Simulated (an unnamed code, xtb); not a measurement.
## Loss of CH3F: C3H6F2 → C2H3F + CH3F

Species: C3H6F2 `CC(F)CF`, singlet; C2H3F `C=CF`, singlet; CH3F (fluoromethane) `CF`, singlet. 

Shapes, held fixed at every level: PBE0-D4/def2-TZVP. Flexible molecules stand in one conformer, not always the lowest. Programs: unnamed code, xtb 6.7.1. The zero-point and thermal change to 298 K, harmonic and unscaled (PBE0-D4/def2-TZVP), is -10.6 kJ/mol.

```
                level                    kind  ΔH(298 K) (kJ/mol)  less CCSD(T)/CBS estimate core time (sum over the molecules)
             GFN1-xTB          semi-empirical              +123.5                      +10.1                                  –
     SPW92/def2-TZVPP                     LDA              +150.0                      +36.6                              5.2 s
   PBE0-D4/def2-TZVPP           global hybrid              +124.7                      +11.3                               10 s
r2SCAN0-D4/def2-TZVPP           global hybrid              +127.4                      +14.0                               18 s
   wB97X-V/def2-TZVPP  range-separated hybrid              +125.4                      +12.0                               29 s
   CCSD(T)/def2-TZVPP   coupled cluster or CI              +111.9                       -1.5                            7.4 min
      CCSD/def2-TZVPP   coupled cluster or CI              +112.4                       -1.0                                  –
 CCSD(T)/CBS estimate   coupled cluster or CI              +113.4                        0.0                            9.1 min
```

The highest level, CCSD(T)/CBS estimate, gives ΔH(298 K) = +113.4 kJ/mol; the levels span +111.9 to +150.0. The column of differences is taken from that level and isn't an error. No measured value is set beside it here. The CBS estimate extrapolates MP2 from def2-TZVPP and def2-QZVPP and adds CCSD(T) − MP2 in the triple-zeta set, cores frozen. Core time is wall time times threads, on shared x86 and Arm servers, and rough.

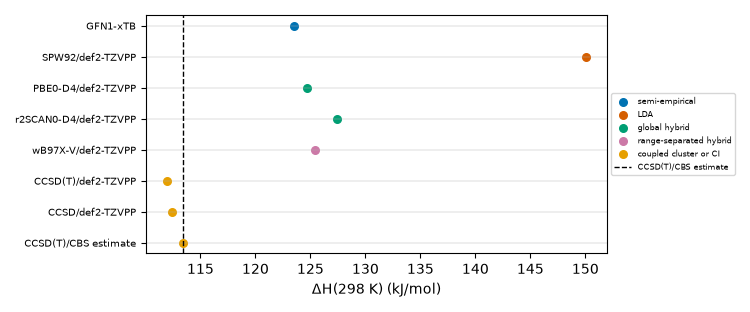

The values of the table, level by level.

Run times, on various AMD EPYC and Intel Xeon processors (where recorded): r2SCAN0-D4/def2-TZVPP single point in the unnamed code (3 runs, 5 to 11 atoms), 1.2 to 3 s each on 2 to 4 threads; wB97X-V/def2-TZVPP single point in the unnamed code (3 runs, 5 to 11 atoms), 1.8 to 4.8 s each on 2 to 4 threads; PBE0-D4/def2-TZVP vibrational analysis in the unnamed code (3 runs, 5 to 11 atoms), 7.5 to 93 s each on 2 to 4 threads. Each time covers all that its run computed. Some hosts were shared, so the times are rough. The unnamed code was a development build.
